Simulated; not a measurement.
Single-point calculation, with input and output: CeTe2

The run: single-point calculation of CeTe2 (R-3m, 3 atoms in the cell). Method and program: DFT, PBE, plane waves, PAW.

The structure was built on a prototype by a generator; it need not be a known phase.

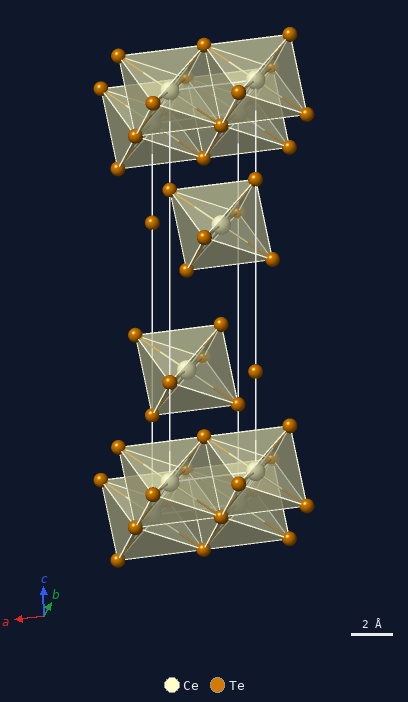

Fig. 1: The structure (polyhedral view of the cell 3 times as large as that of the calculation, set on its symmetry axes, seen at an oblique angle; polyhedra are completed across the faces of the cell). An atom can appear more than once, as a periodic image.

Input
```yaml
crystal:
  lattice:
    - [2.262544900293, 1.306280907221, 7.014436630003]
    - [-2.262544900293, 1.306280907221, 7.014436630003]
    - [0.0, -2.612561814492, 7.014436629994]
  atoms:
    - { symbol: Ce, position: [0.0, 0.0, 0.0] }
    - { symbol: Te, position: [0.2544017246, 0.2544017246, 0.2544017246] }
    - { symbol: Te, position: [0.7455982754, 0.7455982754, 0.7455982754] }
basis:
  ecutwfc: 420
  ecutrho_ratio: 4
kpoints:
  mp_grid: { grid: [10, 10, 10] }
hamiltonian:
  xc: pbe
scf:
  occupations: { method: gaussian, width: 0.05 }
  max_iter: 2.5
output:
  forces: true
  stress: true
```

Launched with:
```bash
dft run input.yaml --threads 2 --pin off --max-ram 2662MiB --backend cpu --events-out ev --progress --plain --runs-dir out
```

The program's output
```
Error: YAML parse error: error: line 19 column 13: invalid u64
  --> <input>:19:13
   |
17 | scf:
18 |   occupations: { method: gaussian, width: 0.05 }
19 |   max_iter: 2.5
   |             ^ invalid u64
20 | output:
21 |   forces: true
   |
```

What the run reported

```tsv
quantity	value
outcome	refused by the program
space group (tolerance 0.01 Å)	R-3m (166)
hardware	2 threads of Arm Neoverse V1, 24 GiB of memory available, shared host
```

What went wrong

A setting was made wrong on purpose: a value of the wrong type. The program refused the input: “YAML parse error: error: line 19 column 13: invalid u64 --> <input>:19:13 | 17 | scf: 18 | occupations: { method: gaussian, width: 0.05 } 19 | max_iter: 2.5 | ^ invalid u64 20 | output: 21 | forces: true |”

Cost: the run behind this (3 atoms in its input) lasted 0.02 s of wall time on 2 threads of Arm Neoverse V1. The machine was shared, so the time is rough. The program was a development build.
